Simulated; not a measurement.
# Band gap in an electric field: 1T-CaI₂ bilayer, AB

Runs of 1T-CaI₂ bilayer, AB, by LDA; each point is a run of its own. Spin–orbit coupling is left out.

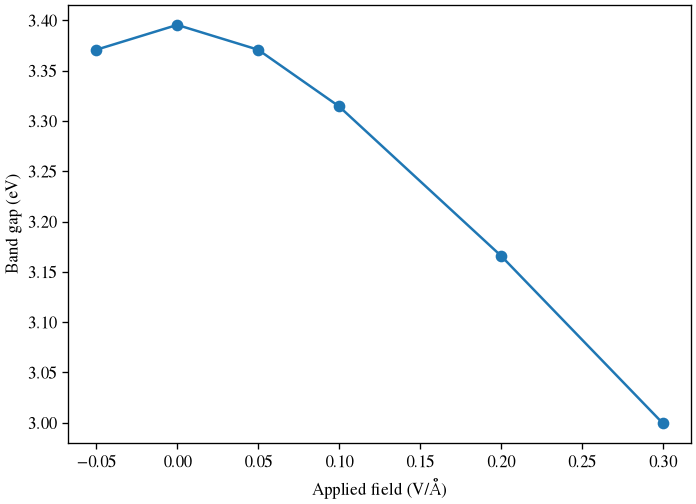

Without a field the gap is 3.40 eV; at 0.3 V/Å it is 3.00 eV.

Unless a measurement is named, the values are calculated.

Measured cost of this study's runs, whether or not they are used above (LDA, CaI2, 6 atoms, k-mesh 12×12×1, cutoff 420 eV), all on 4 threads of Arm Neoverse V1, shared host:

| run | runs | wall time |
| --- | --- | --- |
| SCF, bands and DOS | 2 | 44 to 48 s each |
| SCF and bands | 4 | 37 to 42 s each |
